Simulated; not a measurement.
# Lattice dynamics of SnGe2 (model cell, started as cuprite)

How does SnGe2 (model cell, started as cuprite) vibrate, and is this structure a minimum?

Main program and level: unnamed code; DFT PBEsol, scalar-relativistic, plane waves, PAW.

The structure was built from a prototype and need not be the compound's stable phase.

### Step 1. Starting point

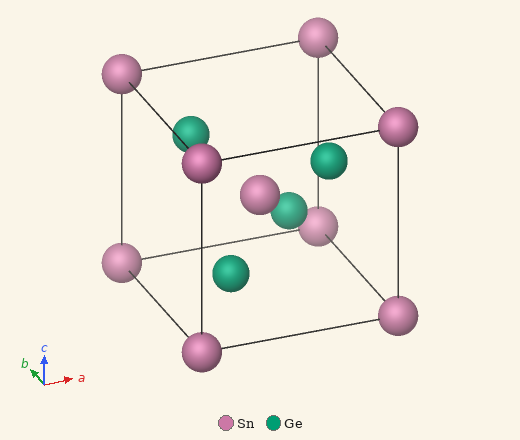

The starting structure, seen from a free direction (tin pink, germanium teal). Some periodic images of atoms are drawn too.

### Step 2. Bringing the structure to rest

Harmonic phonons are second derivatives at a point where the forces vanish, and they are wanted at zero stress, so atoms and cell are relaxed first.

Input file input.yaml:

```yaml
crystal:
  lattice:
    - [6.30005, 0.0, 0.0]
    - [0.0, 6.30005, 0.0]
    - [0.0, 0.0, 6.30005]
  atoms:
    - { symbol: Sn, position: [0.0, 0.0, 0.0] }
    - { symbol: Sn, position: [0.5, 0.5, 0.5] }
    - { symbol: Ge, position: [0.25, 0.25, 0.25] }
    - { symbol: Ge, position: [0.75, 0.75, 0.25] }
    - { symbol: Ge, position: [0.75, 0.25, 0.75] }
    - { symbol: Ge, position: [0.25, 0.75, 0.75] }
kpoints:
  mp_grid: { grid: [6, 6, 6] }
hamiltonian:
  xc: pbesol
scf:
  occupations: { method: gaussian, width: 0.1 }
output:
  forces: true
  stress: true
  eigenvalues: true
  write_density: true
  write_potential: true
  elf: true
  volumetric_format: npy
relax:
  adjacent_minimum: "off"
  f_tol: 0.005
  max_steps: 80
  cell: { stress_tol: 0.05 }
```

Run with:

```sh
$ dft run input.yaml --threads 8 --pin off --max-ram 14336MiB --backend cpu --events-out ev --progress --plain --runs-dir out
```

Numbers of over 12 decimals in the logs are rounded to 6 here.

What it wrote:

```text
Engine: dft, aarch64-unknown-linux-gnu
Pseudopotentials: kind: paw
Pseudopotential: Sn, paw, valence charge 14, recommended cutoff 420 eV (normal), Sn.paw
Pseudopotential: Ge, paw, valence charge 14, recommended cutoff 420 eV (normal), Ge.paw
Functional definition: PBEsol
  exchange = pbesol_x
  correlation = pbesol_c
Crystal: 6 atoms, lattice volume = 250.053 Å³
Basis set: ecut = 420 eV, 4945 PW (Γ), exchange–correlation on 90×90×90 points (8 copies of the dense FFT grid, shifted against one another)
Bands: 51, of which v1, the nominal top of the filled ones, is band 42 counted from 1 (41 counted from 0)
Symmetry: 48 space group operations
Space group: Pn-3m (ITA 224), of the structure as read, at distance tolerance 6.3e-5 Å
k-points: 20 of 216
Non-local potential: Sn, projectors of the file, l = 0: 2, l = 1: 2, l = 2: 2, l = 3: 2
Non-local potential: Ge, projectors of the file, l = 0: 2, l = 1: 2, l = 2: 3, l = 3: 1
PAW form: soft (Blöchl's): semilocal exchange-correlation on the pseudo side does not see the compensation charge
PAW frozen core: Sn, regenerated for the run's functional, and the local potential with it (the file was generated under x = pbe(κ = 0.804, μ = 0.219515), c = pbe(β = 0.066725))
PAW frozen core: Ge, regenerated for the run's functional, and the local potential with it (the file was generated under x = pbe(κ = 0.804, μ = 0.219515), c = pbe(β = 0.066725))
PAW one-centre angular grid: Sn, 590 points (default); XC on 64 Gauss nodes
PAW one-centre angular grid: Ge, 590 points (default); XC on 64 Gauss nodes
Initial density: superposition of atomic densities (neutral atoms: chi_scale 0, normalization atom), corrected by the library's trained network
Initial wavefunctions: pseudopotential atomic-orbital guess
Functional: x = pbesol(κ = 0.804, μ = 0.123457), c = pbesol(β = 0.046)
SCF iter   1: F=—  HF=-28906.116354 eV  |F-HF|=—  |Δ(HF+E_count)|=         —  Δρ=2.90e-3  dr2=2.77e-2  ethr=1.77e-3  ⟨swp⟩=7.3  Hψ=3874  notcnv=0
preconditioner: auto → LDOS  [metal: Δε(μ)=0.058 eV  Ē_g=6.320 eV  σ=0.100 eV  W_gap=0.30  n_scr=56 (ndim 8)  ℏωp=11.5 eV  f_vac=0.072  D(μ)=4.56/eV (n_scr^D=26)  β→1.0]
SCF iter   2: F=—  HF=-28906.107860 eV  |F-HF|=—  |Δ(HF+E_count)|=   8.49e-3  Δρ=4.69e-4  dr2=6.55e-4  ethr=3.29e-5  ⟨swp⟩=2.0  Hψ=1396  notcnv=0
SCF iter   3: F=—  HF=-28906.107982 eV  |F-HF|=—  |Δ(HF+E_count)|=   1.22e-4  Δρ=1.61e-4  dr2=5.96e-5  ethr=7.80e-7  ⟨swp⟩=2.0  Hψ=1831  notcnv=0
SCF iter   4: F=—  HF=-28906.107969 eV  |F-HF|=—  |Δ(HF+E_count)|=   1.29e-5  Δρ=9.47e-5  dr2=2.15e-5  ethr=7.10e-8  ⟨swp⟩=2.0  Hψ=1827  notcnv=0
SCF iter   5: F=—  HF=-28906.107957 eV  |F-HF|=—  |Δ(HF+E_count)|=   1.27e-5  Δρ=4.24e-5  dr2=4.69e-6  ethr=2.55e-8  ⟨swp⟩=2.0  Hψ=1826  notcnv=0
SCF iter   6: F=—  HF=-28906.107955 eV  |F-HF|=—  |Δ(HF+E_count)|=   1.26e-6  Δρ=1.25e-5  dr2=6.29e-7  ethr=5.58e-9  ⟨swp⟩=2.0  Hψ=1426  notcnv=0
SCF iter   7: F=-28906.107955 eV  HF=-28906.107955 eV  |F-HF|=1.38e-8  |Δ(HF+E_count)|=   2.32e-7  Δρ=2.46e-6  dr2=2.24e-8  ethr=1.19e-10  ⟨swp⟩=15.7  Hψ=7619  notcnv=0
SCF 1 converged in 7 iterations: F = -28906.107955 eV  dr2 = 2.24e-8
  greatest PAW one-centre occupation: 0.998 electrons in one spin orbital (limit 2), on the Ge atom at site 3 (counted from 0), in its partial waves of l = 2
relax step   1: F+E_penalty+E_count = -28906.10795510 eV  Δ(F+E_penalty+E_count) = +0.000e0 eV  max|allowed force component| = 6.939e-18 eV/Å  Δτ_max = 0.0000 Å  P = -3.179 GPa  Ω = 250.053 Å³  (7 SCF iters, dr2 threshold 1.00e-7 eV, accepted)
Crystal: 6 atoms, lattice volume = 217.877 Å³
Basis set: ecut = 420 eV, 4337 PW (Γ), exchange–correlation on 90×90×90 points (8 copies of the dense FFT grid, shifted against one another)
Initial density: handed on by an earlier stage of this run
Initial wavefunctions: those handed on with the density
iter 1 solved again at ethr=1.94e-5 eV; its pass at ethr=3.10e-3 eV (dr2=1.63e-2 eV) is discarded
SCF iter   1: F=—  HF=-28906.542588 eV  |F-HF|=—  |Δ(HF+E_count)|=         —  Δρ=3.03e-3  dr2=1.89e-2  ethr=1.94e-5  ⟨swp⟩=2.6  Hψ=5431  notcnv=0
preconditioner: auto → LDOS  [metal: Δε(μ)=0.013 eV  Ē_g=6.757 eV  σ=0.100 eV  W_gap=0.08  n_scr=32 (ndim 8)  ℏωp=12.3 eV  f_vac=0.011  D(μ)=5.47/eV (n_scr^D=32)  β→1.0]
SCF iter   2: F=—  HF=-28906.539808 eV  |F-HF|=—  |Δ(HF+E_count)|=   2.78e-3  Δρ=8.43e-4  dr2=1.47e-3  ethr=1.94e-5  ⟨swp⟩=2.0  Hψ=1491  notcnv=0
SCF iter   3: F=—  HF=-28906.539604 eV  |F-HF|=—  |Δ(HF+E_count)|=   2.04e-4  Δρ=4.63e-4  dr2=3.93e-4  ethr=1.75e-6  ⟨swp⟩=2.0  Hψ=1860  notcnv=0
SCF iter   4: F=—  HF=-28906.539296 eV  |F-HF|=—  |Δ(HF+E_count)|=   3.08e-4  Δρ=1.34e-4  dr2=7.02e-5  ethr=4.67e-7  ⟨swp⟩=2.0  Hψ=1842  notcnv=0
SCF iter   5: F=—  HF=-28906.539277 eV  |F-HF|=—  |Δ(HF+E_count)|=   1.91e-5  Δρ=6.30e-5  dr2=6.80e-6  ethr=8.35e-8  ⟨swp⟩=3.0  Hψ=2144  notcnv=0
SCF iter   6: F=-28906.539274 eV  HF=-28906.539274 eV  |F-HF|=4.59e-8  |Δ(HF+E_count)|=   3.09e-6  Δρ=1.16e-5  dr2=4.69e-7  ethr=7.14e-10  ⟨swp⟩=10.8  Hψ=7788  notcnv=0
SCF 2 converged in 6 iterations: F = -28906.539274 eV  dr2 = 4.69e-7
  greatest PAW one-centre occupation: 0.998 electrons in one spin orbital (limit 2), on the Ge atom at site 2 (counted from 0), in its partial waves of l = 2
relax step   2: F+E_penalty+E_count = -28906.53927356 eV  Δ(F+E_penalty+E_count) = -4.313e-1 eV  max|allowed force component| = 4.703e-17 eV/Å  Δτ_max = 0.0000 Å  P = -0.847 GPa  Ω = 217.877 Å³  energy of the carried Pulay correction = +3.040e-3 eV  (6 SCF iters, dr2 threshold 6.00e-7 eV, accepted)
Crystal: 6 atoms, lattice volume = 208.159 Å³
Basis set: ecut = 420 eV, 4067 PW (Γ), exchange–correlation on 90×90×90 points (8 copies of the dense FFT grid, shifted against one another)
iter 1 solved again at ethr=3.33e-6 eV; its pass at ethr=3.10e-3 eV (dr2=2.80e-3 eV) is discarded
SCF iter   1: F=—  HF=-28906.559952 eV  |F-HF|=—  |Δ(HF+E_count)|=         —  Δρ=1.30e-3  dr2=3.25e-3  ethr=3.33e-6  ⟨swp⟩=3.2  Hψ=5376  notcnv=0
preconditioner: auto → Kerker (q_TF=auto, 2.345 Å⁻¹)  [metal: Δε(μ)=0.064 eV  Ē_g=6.901 eV  σ=0.100 eV  W_gap=0.32  n_scr=32 (ndim 8)  ℏωp=12.6 eV  f_vac=0.010  D(μ)=5.10/eV (n_scr^D=26)]
SCF iter   2: F=—  HF=-28906.559592 eV  |F-HF|=—  |Δ(HF+E_count)|=   3.60e-4  Δρ=8.24e-4  dr2=1.32e-3  ethr=3.33e-6  ⟨swp⟩=1.0  Hψ=1020  notcnv=0
SCF iter   3: F=—  HF=-28906.559354 eV  |F-HF|=—  |Δ(HF+E_count)|=   2.38e-4  Δρ=1.33e-4  dr2=4.71e-5  ethr=1.57e-6  ⟨swp⟩=2.0  Hψ=1223  notcnv=0
SCF iter   4: F=—  HF=-28906.559325 eV  |F-HF|=—  |Δ(HF+E_count)|=   2.88e-5  Δρ=6.81e-5  dr2=1.68e-5  ethr=5.60e-8  ⟨swp⟩=2.0  Hψ=1764  notcnv=0
SCF iter   5: F=—  HF=-28906.559329 eV  |F-HF|=—  |Δ(HF+E_count)|=   3.30e-6  Δρ=3.45e-5  dr2=4.64e-6  ethr=2.00e-8  ⟨swp⟩=2.0  Hψ=1859  notcnv=0
SCF iter   6: F=-28906.559330 eV  HF=-28906.559329 eV  |F-HF|=3.22e-7  |Δ(HF+E_count)|=   6.65e-7  Δρ=1.32e-5  dr2=5.94e-7  ethr=7.14e-10  ⟨swp⟩=9.6  Hψ=7323  notcnv=0
SCF 3 converged in 6 iterations: F = -28906.559330 eV  dr2 = 5.94e-7
relax step   3: F+E_penalty+E_count = -28906.55932962 eV  Δ(F+E_penalty+E_count) = -2.006e-2 eV  max|allowed force component| = 6.939e-18 eV/Å  Δτ_max = 0.0000 Å  P = +0.276 GPa  Ω = 208.159 Å³  energy of the carried Pulay correction = +4.043e-3 eV  (6 SCF iters, dr2 threshold 6.00e-7 eV, accepted)
[...]
relax step   4: F+E_penalty+E_count = -28906.56088978 eV  Δ(F+E_penalty+E_count) = -1.560e-3 eV  max|allowed force component| = 1.272e-17 eV/Å  Δτ_max = 0.0000 Å  P = -0.022 GPa  Ω = 210.467 Å³  energy of the carried Pulay correction = +3.801e-3 eV  (5 SCF iters, dr2 threshold 1.91e-7 eV, accepted)
Basis set: ecut = 420 eV, 4067 PW (Γ), exchange–correlation on 80×80×80 points (8 copies of the dense FFT grid, shifted against one another)
Initial wavefunctions: pseudopotential atomic-orbital guess (no wavefunctions were taken with the density)
iter 1 solved again at ethr=6.27e-7 eV; its pass at ethr=3.10e-3 eV (dr2=5.27e-4 eV) is discarded
SCF iter   1: F=—  HF=-28906.556321 eV  |F-HF|=—  |Δ(HF+E_count)|=         —  Δρ=9.64e-5  dr2=3.34e-6  ethr=6.27e-7  ⟨swp⟩=3.0  Hψ=6161  notcnv=0
preconditioner: auto → LDOS  [metal: Δε(μ)=0.072 eV  Ē_g=6.859 eV  σ=0.100 eV  W_gap=0.36  n_scr=32 (ndim 8)  ℏωp=12.5 eV  f_vac=0.014  D(μ)=5.13/eV (n_scr^D=26)  β→1.0]
SCF iter   2: F=—  HF=-28906.556433 eV  |F-HF|=—  |Δ(HF+E_count)|=   1.13e-4  Δρ=7.81e-5  dr2=6.60e-6  ethr=3.98e-9  ⟨swp⟩=2.0  Hψ=1866  notcnv=0
SCF iter   3: F=—  HF=-28906.556423 eV  |F-HF|=—  |Δ(HF+E_count)|=   1.04e-5  Δρ=1.60e-5  dr2=2.95e-7  ethr=3.98e-9  ⟨swp⟩=2.0  Hψ=1862  notcnv=0
SCF iter   4: F=—  HF=-28906.556422 eV  |F-HF|=—  |Δ(HF+E_count)|=   7.02e-7  Δρ=2.87e-6  dr2=1.01e-8  ethr=3.51e-10  ⟨swp⟩=2.0  Hψ=1860  notcnv=0
SCF iter   5: F=—  HF=-28906.556422 eV  |F-HF|=—  |Δ(HF+E_count)|=   1.56e-8  Δρ=5.59e-7  dr2=5.83e-10  ethr=1.20e-11  ⟨swp⟩=2.0  Hψ=1859  notcnv=0
SCF iter   6: F=—  HF=-28906.556422 eV  |F-HF|=—  |Δ(HF+E_count)|=  2.36e-10  Δρ=1.67e-7  dr2=1.11e-10  ethr=1.00e-12  ⟨swp⟩=2.7  Hψ=1736  notcnv=0
SCF iter   7: F=-28906.556422 eV  HF=-28906.556422 eV  |F-HF|=7.28e-12  |Δ(HF+E_count)|=  1.09e-11  Δρ=1.85e-8  dr2=1.12e-12  ethr=1.00e-12  ⟨swp⟩=7.5  Hψ=4513  notcnv=0
SCF 5 converged in 7 iterations: F = -28906.556422 eV  dr2 = 1.12e-12
relax step   5: F+E_penalty+E_count = -28906.55642215 eV  Δ(F+E_penalty+E_count) = +4.468e-3 eV  max|allowed force component| = 1.176e-17 eV/Å  Δτ_max = 0.0000 Å  P = -0.020 GPa  Ω = 210.467 Å³  stress off target by 2.02e-2 GPa  SCF on the basis re-selected at this cell (its energy is not comparable with the rows above)  (7 SCF iters)
basis re-selected at this cell: Δ(F+E_penalty+E_count) = +4.468e-3 eV, ΔP = +0.002 GPa vs the last step (what re-selecting the basis moved, of the pressure what is left beyond the Pulay correction that the steps carried, after the strain that the cell walked since its last selection, with what the two solves' SCF thresholds leave and, on support functions, any second-order correction that the steps lacked; it is no measure of the basis error at this ecutwfc). The dense FFT grid was sized anew with the basis: this SCF ran on 40×40×40 points, the steps before it on 45×45×45, so part of this shift can come from that change (see relax.cell in the input reference). [rest of the remark cut]
SCF converged after 7 iterations
Free energy (F): -28906.556422 eV
Harris-Foulkes:  -28906.556422 eV  (|F-HF|=7.28e-12)
Internal energy: -28906.530763 eV  (E = F + TS)
E sigma→0 (E₀):  -28906.543593 eV
Entropy (-TS):   -0.025659 eV (-4.277 meV/atom)
Fermi energy:    4.920784 eV
--- Per-component energies (eV) ---
  E_band       = -1124.993554
  E_kinetic    = 809.096505
  E_local      = -13646.326634  (includes V_loc(G=0)·N_el)
  E_nonlocal   = 1605.738786
  E_hartree    = 6242.594502
  E_xc         = -1050.686554
  E_vxc        = -442.030209  (∫ρ·V_xc dr)
  E_paw        = -16032.666737  (= ΣΔE_a)
  E_vpaw       = -1936.662323  (= ΣTr[D̂ρ^β])
  E_aug_tail   = 0.001232  (compensation charges beyond the density's cutoff)
  E_ewald      = -6838.523287
  E_core_change = 4.241424  (= ΣΔE_core)
  E_smearing   = -0.025659  (= −TS)
  E_closure    = 0.000000  (closes the sum)
  Σ components = -28906.556422   (vs F -28906.556422, Δ=0.00e0)
--- Forces (eV/Å), atoms counted from 1 ---
  atom   1  Sn     0.00000000    -0.00000000     0.00000000
  atom   2  Sn    -0.00000000     0.00000000    -0.00000000
  atom   3  Ge    -0.00000000    -0.00000000     0.00000000
  atom   4  Ge    -0.00000000    -0.00000000    -0.00000000
  atom   5  Ge     0.00000000    -0.00000000     0.00000000
  atom   6  Ge    -0.00000000    -0.00000000     0.00000000
  max |Σ_I F_I| component: 2.31e-18 eV/Å
--- Stress (GPa, compression-positive) ---
       -0.020225       0.000000      -0.000000
        0.000000      -0.020225      -0.000000
       -0.000000      -0.000000      -0.020225
  P = ⅓ Tr σ = -0.0202 GPa (-0.202 kbar)
--- Band table (eV; the first three rows and the last of 20) ---
  k-point 0: bands = [... 38 lower, 2.4211, 3.2847, 3.2847, 5.6244, 5.6244, 5.6244, 6.4714, 6.4714, ... 5 higher]
  k-point 1: bands = [... 38 lower, 3.3839, 3.4240, 3.4862, 5.3375, 5.3457, 5.3457, 6.3291, 6.3291, ... 5 higher]
  k-point 2: bands = [... 38 lower, 3.6766, 3.8039, 4.3886, 4.7410, 5.1806, 5.1806, 5.8711, 5.9023, ... 5 higher]
  k-point 19: bands = [... 38 lower, 2.9685, 4.7549, 4.7549, 4.7549, 6.4180, 6.4180, 6.6697, 6.6697, ... 5 higher]
--- Relaxed structure (4 steps of the walk, 4 accepted, 1 SCFs on fresh bases) ---
  F+E_penalty+E_count = -28906.55642215 eV   max|allowed force component| = 1.176e-17 eV/Å   (the final SCF, on the basis selected at the relaxed cell)
  cell:  # Å, volume = 210.4672 Å³
    - [5.948326, 0, 0]
    - [0, 5.948326, 0.0]
    - [0, 0.0, 5.948326]
  atoms:
    - { symbol: Sn, position: [0, 0, 0] }
    - { symbol: Sn, position: [0.5, 0.5, 0.5] }
    - { symbol: Ge, position: [0.25, 0.25, 0.25] }
    - { symbol: Ge, position: [0.75, 0.75, 0.25] }
    - { symbol: Ge, position: [0.75, 0.25, 0.75] }
    - { symbol: Ge, position: [0.25, 0.75, 0.75] }
```

Elapsed: 24 s, on 8 threads of Arm Neoverse N1, shared host; peak memory 1 GiB.

The steps of the relaxation:

| step | energy less that of the first step (eV) | largest force component (eV/Å) | pressure (GPa) | volume (Å³) |
| --- | --- | --- | --- | --- |
| 1 | 0.0000 | 0.0000 | -3.18 | 250.05 |
| 2 | -0.4313 | 0.0000 | -0.85 | 217.88 |
| 3 | -0.4514 | 0.0000 | 0.28 | 208.16 |
| 4 | -0.4529 | 0.0000 | -0.02 | 210.47 |
| 5* | -0.4485 | 0.0000 | -0.02 | 210.47 |

Relaxation steps marked * repeat the geometry before them on a plane-wave basis chosen anew for their cell, so energy and pressure can jump there.

Forces are held to the 48 operations that the run works with; a distortion that breaks them can't arise in this run.

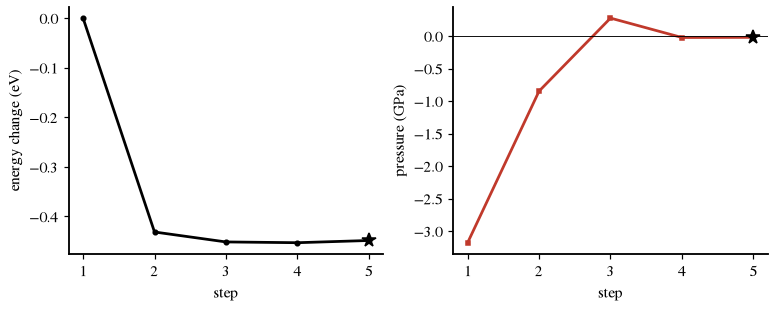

Energy and pressure along the relaxation. Stars mark steps on a basis chosen anew.

| conventional cell, symmetrised | before | after | change |
| --- | --- | --- | --- |
| a (Å) | 6.300 | 5.948 | -5.6 % |
| b (Å) | 6.300 | 5.948 | -5.6 % |
| c (Å) | 6.300 | 5.948 | -5.6 % |
| volume (Å³/atom) | 41.68 | 35.08 | -15.8 % |

Final coordinates:

```xyz
6
Lattice="5.9483 0.0000 0.0000 0.0000 5.9483 0.0000 0.0000 0.0000 5.9483" Properties=species:S:1:pos:R:3 pbc="T T T"
Sn    0.0000    0.0000    0.0000
Sn    2.9742    2.9742    2.9742
Ge    1.4871    1.4871    1.4871
Ge    4.4612    4.4612    1.4871
Ge    4.4612    1.4871    4.4612
Ge    1.4871    4.4612    4.4612
```

Numbers from this step:

```
pressure          : -0.02023 GPa
volume per atom   : 35.08 Å³
gap on the k-mesh : 0 eV
```

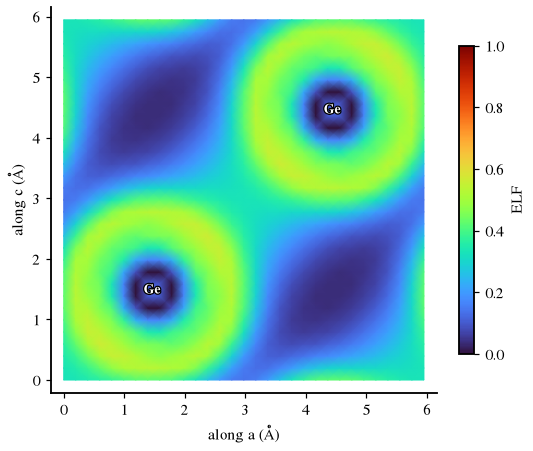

ELF in the ac plane at fractional y = 0.250, with atoms of Ge within 0.2 Å of it. It is the smooth field of the valence electrons, not physical close to the nuclei.

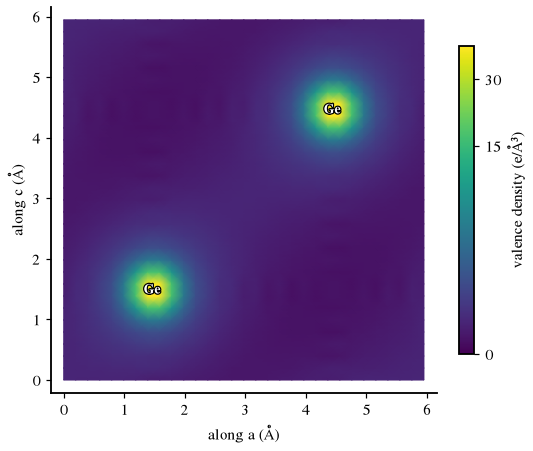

Valence density in the ac plane at fractional y = 0.250, with atoms of Ge within 0.2 Å of it. It is the smooth field of the valence electrons, not physical close to the nuclei. The colour scale is stretched toward low values.

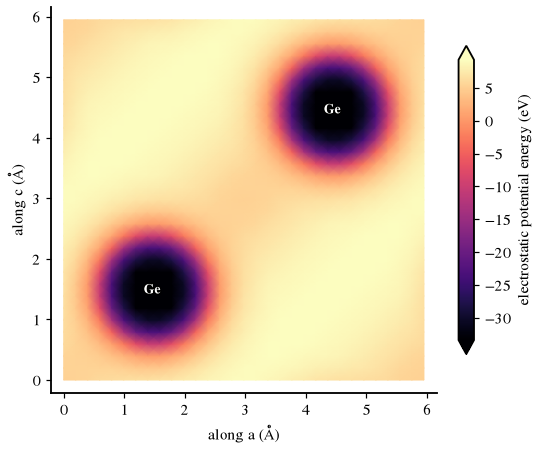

Electrostatic potential energy in the ac plane at fractional y = 0.250, with atoms of Ge within 0.2 Å of it. With pseudopotentials it is smooth inside the atoms' cores, unlike the true potential.

In this step the volume went from 41.68 to 35.08 Å³/atom.

### Step 3. Relaxation

The relaxation is repeated from its end on the same settings, as a check that it has come to rest.

input.yaml, the sections that differ from step 2:

```yaml
crystal:
  lattice:
    - [5.9483263986, 0.0, 0.0]
    - [0.0, 5.9483263986, 0.0]
    - [0.0, 0.0, 5.9483263986]
  atoms:
    - { symbol: Sn, position: [0.0, 0.0, 0.0] }
    - { symbol: Sn, position: [0.5, 0.5, 0.5] }
    - { symbol: Ge, position: [0.25, 0.25, 0.25] }
    - { symbol: Ge, position: [0.75, 0.75, 0.25] }
    - { symbol: Ge, position: [0.75, 0.25, 0.75] }
    - { symbol: Ge, position: [0.25, 0.75, 0.75] }
output:
  forces: true
  stress: true
  eigenvalues: true
# kpoints, hamiltonian, scf, relax: as in step 2
```

What it wrote:

```text
[...]
Crystal: 6 atoms, lattice volume = 210.467 Å³
Basis set: ecut = 420 eV, 4067 PW (Γ), exchange–correlation on 80×80×80 points (8 copies of the dense FFT grid, shifted against one another)
Bands: 51, of which v1, the nominal top of the filled ones, is band 42 counted from 1 (41 counted from 0)
Symmetry: 48 space group operations
[...]
k-points: 20 of 216
[...]
cell:  # Å, volume = 210.4672 Å³
    - [5.9483263986, 0.0, 0.0]
    - [0.0, 5.9483263986, 0.0]
    - [0.0, 0.0, 5.9483263986]
  atoms:
    - { symbol: Sn, position: [0.0, 0.0, 0.0] }
    - { symbol: Sn, position: [0.5, 0.5, 0.5] }
    - { symbol: Ge, position: [0.25, 0.25, 0.25] }
    - { symbol: Ge, position: [0.750000, 0.750000, 0.25] }
    - { symbol: Ge, position: [0.750000, 0.25, 0.750000] }
    - { symbol: Ge, position: [0.25, 0.750000, 0.750000] }
[key lines of the parts left out:]
SCF converged after 6 iterations
Free energy (F): -28906.556422 eV
Fermi energy:    4.920784 eV
P = ⅓ Tr σ = -0.0202 GPa (-0.202 kbar)
```

The job ended after 8.6 s (8 threads; peak memory 0.88 GiB).

Little changed from the start: no atom moved by 0.005 Å and no cell edge by 0.1 %.

Numbers from this step:

```
pressure : -0.02022 GPa
```

In this step the volume went from 35.08 to 35.08 Å³/atom.

### Step 4. Tight relaxation

Phonons need a cell at rest on their own settings, so the relaxation is repeated with tight tolerances on forces and stress on the k mesh and occupations of the first response run.

Changes to input.yaml since step 3:

```diff
@@ -17,3 +17,3 @@
 scf:
-  occupations: { method: gaussian, width: 0.1 }
+  occupations: { method: methfessel_paxton, width: 0.2 }
 output:
@@ -24,4 +24,4 @@
   adjacent_minimum: "off"
-  f_tol: 0.005
-  max_steps: 80
-  cell: { stress_tol: 0.05 }
+  f_tol: 0.001
+  max_steps: 60
+  cell: { stress_tol: 0.01 }
```

What it wrote:

```text
[...]
Crystal: 6 atoms, lattice volume = 210.467 Å³
Basis set: ecut = 420 eV, 4067 PW (Γ), exchange–correlation on 80×80×80 points (8 copies of the dense FFT grid, shifted against one another)
Bands: 51, of which v1, the nominal top of the filled ones, is band 42 counted from 1 (41 counted from 0)
Symmetry: 48 space group operations
[...]
k-points: 20 of 216
[...]
cell:  # Å, volume = 210.1948 Å³
    - [5.945759, 0, 0]
    - [0, 5.945759, 0.0]
    - [0, 0.0, 5.945759]
  atoms:
    - { symbol: Sn, position: [0, 0, 0] }
    - { symbol: Sn, position: [0.5, 0.5, 0.5] }
    - { symbol: Ge, position: [0.25, 0.25, 0.25] }
    - { symbol: Ge, position: [0.75, 0.75, 0.25] }
    - { symbol: Ge, position: [0.75, 0.25, 0.75] }
    - { symbol: Ge, position: [0.25, 0.75, 0.75] }
[key lines of the parts left out:]
SCF converged after 7 iterations
Free energy (F): -28906.547016 eV
Fermi energy:    4.936868 eV
P = ⅓ Tr σ = -0.0019 GPa (-0.019 kbar)
```

Wall time 12 s (8 threads); peak memory 0.88 GiB; 87 s of CPU time.

Little changed from the start: no atom moved by 0.005 Å and no cell edge by 0.1 %.

Numbers from this step:

```yaml
pressure: -0.001873 GPa
volume_per_atom: 35.03 Å³
```

The forces vanish by symmetry and the pressure is -0.002 GPa, within the tolerances set. The cell now holds 35.03 Å³/atom.

(Part 1 of 2 ends here.)

[Logs are printed without paths, hosts, clocks, repeated set-up lines and the standing remarks that a program may print on its own settings, such as how far it seeks lower states.]

[Hosts, paths, dates, database ids (printed as entryN), source tags and the programs' standing remarks are cut or masked in the printed files.]
